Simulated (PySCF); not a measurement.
```xyz
19

C    -1.1852    1.8514    0.3033
C    -1.2665    0.5898   -0.4103
C    -0.6109   -0.5596   -0.1426
C    -0.7856   -1.7255   -1.0971
C     0.4108   -0.8208    1.0041
O     1.7453   -0.8232    0.6089
C     2.1529    0.4779    0.3229
H    -0.2967    2.4594   -0.0077
H    -0.9597    1.6063    1.3684
H    -2.0395    2.5171    0.2440
H    -1.9039    0.5126   -1.2904
H    -1.6524   -2.3709   -0.7859
H     0.0393   -2.3605   -1.0904
H    -0.8802   -1.4571   -2.1965
H     0.2897   -1.8598    1.2674
H     0.2386   -0.0978    1.8232
H     1.5547    0.8901   -0.4826
H     3.2455    0.3871    0.0282
H     2.0628    1.0581    1.2277
```

Geometry: GFN2-xTB, MD frame at 250 fs, 300 K.

Theory: PySCF 2.14.0, PBE0/pcSseg-1, SCF density, gas phase, non-relativistic.

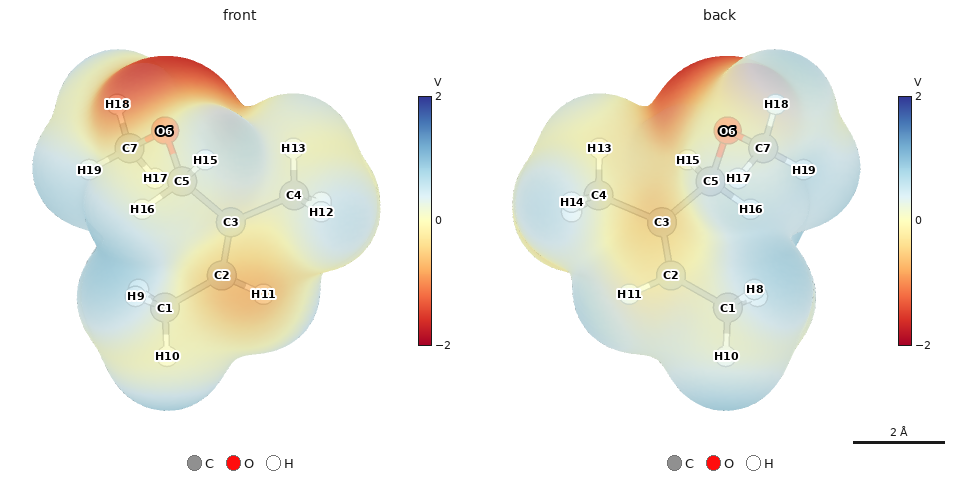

C6H12O (SMILES C/C=C(/C)COC). The electrostatic potential painted on the density surface at 0.002 e/bohr³, seen from the front and from behind; the colour scale runs from red (negative) to blue (positive).

Where is the surface potential most negative and most positive?

Answer. The most negative region (about −1.5 V, or −35 kcal/mol for a unit charge) lies over O6, the most positive (about +0.8 V, or +18 kcal/mol for a unit charge) over H9, H10 and H16. O6 is a likely acceptor of a hydrogen bond.

Cost: the PBE0/pcSseg-1 NMR shielding run behind this (19 atoms in its input) needed 85 s (wall time) on one thread (processor not recorded).
